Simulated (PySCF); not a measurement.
**NMR shielding calculation of C₅H₆N₂O**

C₅H₆N₂O (1-acetylimidazole), SMILES CC(=O)n1ccnc1, computed with GIAO PBE0/pcSseg-1 NMR shielding, non-relativistic, gas phase (PySCF 2.14.0).

The geometry comes from this level: GFN2-xTB. Figures and captions count atoms from 1; the log counts them from 0 in places.

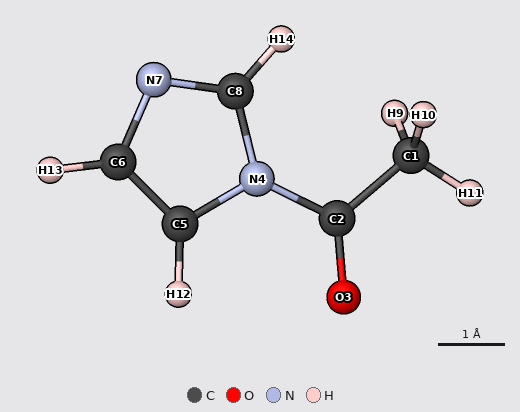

Figure 1. The structure as given in the input (ball-and-stick view, seen at a tilt; atoms are numbered from 1 in the order of the input). Bond lengths as drawn: C–C 1.36 to 1.50 Å, C–H 1.07 to 1.09 Å, C–N 1.29 to 1.40 Å and C–O 1.20 Å.

Input file
```
{"job": {"kind": "nmr", "xc": "PBE0", "basis": "pcSseg-1", "pop": false}, "charge": 0, "multiplicity": 1}
C      2.091701     0.169664    -0.511356
C      1.109124    -0.005558     0.612945
O      1.410784    -0.114802     1.770837
N     -0.231895    -0.036139     0.219696
C     -1.301269    -0.197085     1.082752
C     -2.416516    -0.172629     0.313152
N     -2.076892    -0.000188    -1.002883
C     -0.788629     0.077313    -1.033556
H      1.997754    -0.646072    -1.225175
H      1.909867     1.109955    -1.027720
H      3.097224     0.173931    -0.099447
H     -1.146712    -0.310301     2.134911
H     -3.442968    -0.265910     0.603731
H     -0.214284     0.215930    -1.926552
```

The first line tells a small driver script what to run in PySCF; the rest is the geometry in Å.

Hardware: 1 CPU thread, shared host.

Command:
```bash
OMP_NUM_THREADS=1 python <driver script> task.json out
```

Output
```
coarse grid: 12360 points
cycle   1  E = -378.1763975022  dE =  1.699e+00  |g| = 9.014e-01  |ddm| = 3.487e+00
cycle   2  E = -377.5659339454  dE =  6.105e-01  |g| = 1.995e+00  |ddm| = 2.305e+00
cycle   3  E = -378.3390926740  dE = -7.732e-01  |g| = 1.388e-01  |ddm| = 1.709e+00
cycle   4  E = -378.3425045076  dE = -3.412e-03  |g| = 7.703e-02  |ddm| = 1.608e-01
cycle   5  E = -378.3436783542  dE = -1.174e-03  |g| = 2.091e-02  |ddm| = 6.025e-02
cycle   6  E = -378.3437589729  dE = -8.062e-05  |g| = 8.168e-03  |ddm| = 1.998e-02
cycle   7  E = -378.3437725366  dE = -1.356e-05  |g| = 2.246e-03  |ddm| = 7.440e-03
cycle   8  E = -378.3437735108  dE = -9.742e-07  |g| = 6.838e-04  |ddm| = 1.685e-03
final grid: 121464 points
cycle   9  E = -378.3992067537  dE = -3.601e-05  |g| = 1.237e-02  |ddm| = 3.469e-02
cycle  10  E = -378.3991341715  dE =  7.258e-05  |g| = 2.323e-02  |ddm| = 2.480e-02
cycle  11  E = -378.3992369767  dE = -1.028e-04  |g| = 2.442e-03  |ddm| = 1.706e-02
cycle  12  E = -378.3992381763  dE = -1.200e-06  |g| = 4.007e-04  |ddm| = 1.890e-03
cycle  13  E = -378.3992381980  dE = -2.172e-08  |g| = 2.655e-04  |ddm| = 5.033e-04
cycle  14  E = -378.3992382135  dE = -1.544e-08  |g| = 4.895e-05  |ddm| = 2.208e-04
cycle  15  E = -378.3992382139  dE = -4.774e-10  |g| = 1.705e-05  |ddm| = 5.079e-05
```

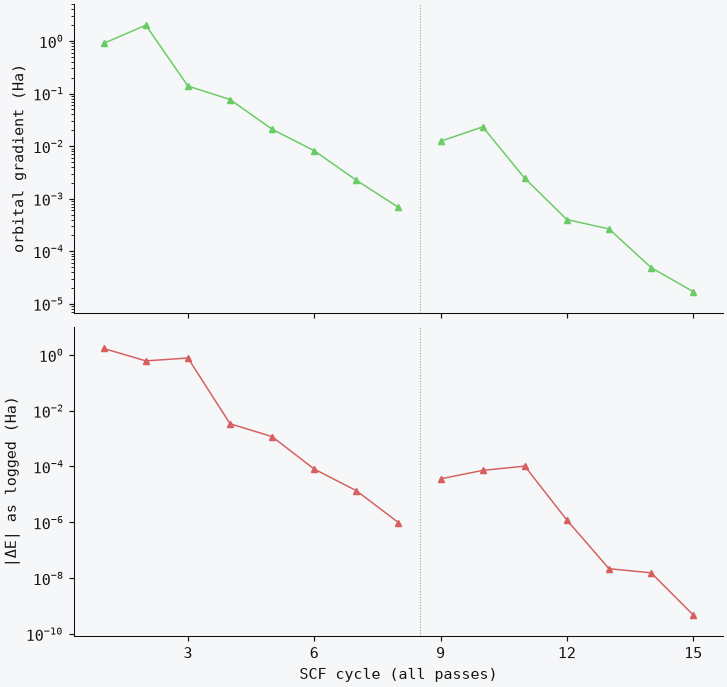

Figure 2. Convergence of the self-consistent field: orbital gradient and size of the energy change against the SCF cycle. The dotted line marks the change from a coarse to the final integration grid. The first 8 cycles use a coarse grid, the final grid takes over at cycle 9, and the field converges after 15 cycles in all.

```
converged SCF energy = -378.3992382139

GIAO shielding tensors (ppm)
atom      isotropic    diamagn.    paramagn.     s11        s22        s33       span
  0 C      162.480     251.739     -89.259    143.712    152.925    190.804     47.092
  1 C       16.650     246.487    -229.837    -93.036     54.459     88.527    181.564
  2 O     -185.415     400.205    -585.620   -588.892   -274.671    307.318    896.210
  3 N       26.406     336.081    -309.674    -44.325      0.391    123.153    167.478
  4 C       64.922     250.443    -185.521    -24.831     72.218    147.379    172.210
  5 C       49.715     258.601    -208.886    -32.312     52.570    128.887    161.199
  6 N      -49.311     332.621    -381.932   -274.408   -117.491    243.967    518.375
  7 C       48.562     252.482    -203.920    -27.534     62.189    111.030    138.564
  8 H       29.063      30.007      -0.944     25.152     28.741     33.297      8.145
  9 H       29.057      29.979      -0.922     25.154     28.713     33.304      8.150
 10 H       29.305      27.464       1.841     25.165     27.839     34.911      9.746
 11 H       23.956      32.231      -8.275     20.517     24.789     26.562      6.045
 12 H       24.403      31.062      -6.659     21.678     24.778     26.753      5.075
 13 H       24.074      32.117      -8.043     20.108     25.064     27.050      6.943
```

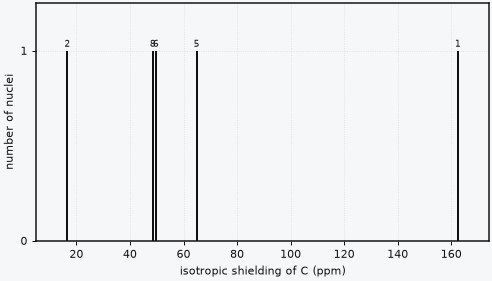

Figure 3. Isotropic shieldings of the carbon nuclei in this fixed geometry, labelled by atom number; shielding grows to the right, so chemical shift grows to the left. The least shielded is C2 (16.7 ppm), the most shielded C1 (162.5 ppm).

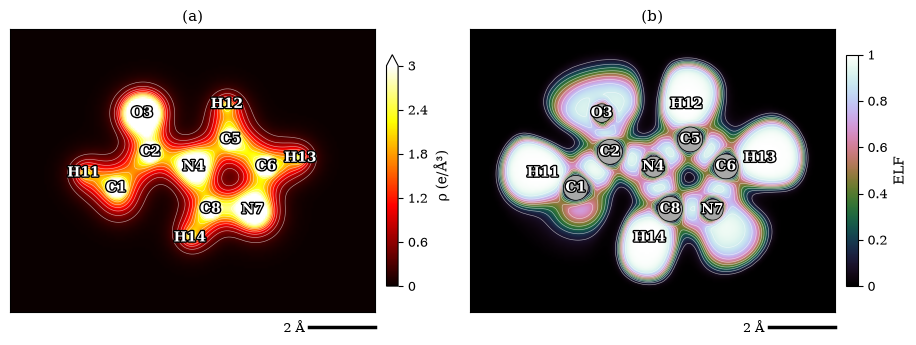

Figure 4. (a) electron density; (b) ELF on the plane of atoms N7, C6 and H13. Grey discs, where drawn, cover atomic cores. The section cuts through C, O, N and H sites. C–O (1.20 Å): ρ is about 3.4 e/Å³ halfway; the ELF peaks at about 0.90 between the atoms (a double or triple bond). C–N (1.29 Å): ρ at the midpoint is about 2.7 e/Å³; the ELF peaks at about 0.90 between the atoms; a double or triple bond. C–C (1.36 Å): ρ is about 2.2 e/Å³ halfway; the ELF peaks at about 0.95 between the atoms; a double or triple bond. C–H (1.07 Å): ρ is about 2.1 e/Å³ halfway; the ELF climbs to about 1 towards the hydrogen, as it does in any bond to H (a covalent bond by its length).

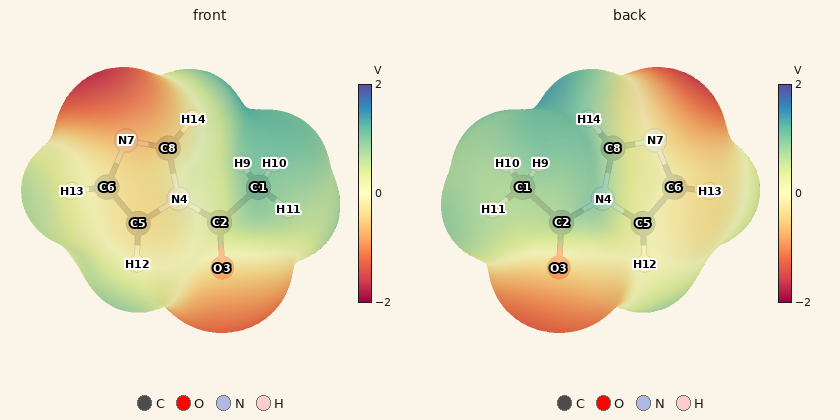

Figure 5. The molecular electrostatic potential painted on the density surface at 0.001 e/bohr³, seen at a tilt and from behind; red is negative and blue positive. Its dipole moment is 2.09 D.

Key numbers

- outcome: converged
- total energy: −378.399238 hartree
- HOMO: −7.24 eV
- LUMO: −1.42 eV
- dipole moment: 2.09 D
- isotropic shielding, C: 16.7 to 162.5 ppm
- isotropic shielding, O: −185.4 ppm
- isotropic shielding, N: −49.3 to 26.4 ppm
- isotropic shielding, H: 24.0 to 29.3 ppm
- wall time: 24 s
- peak memory: 0.92 GiB

Hardware used: one thread of Arm Neoverse V1. The machine was shared with other jobs.
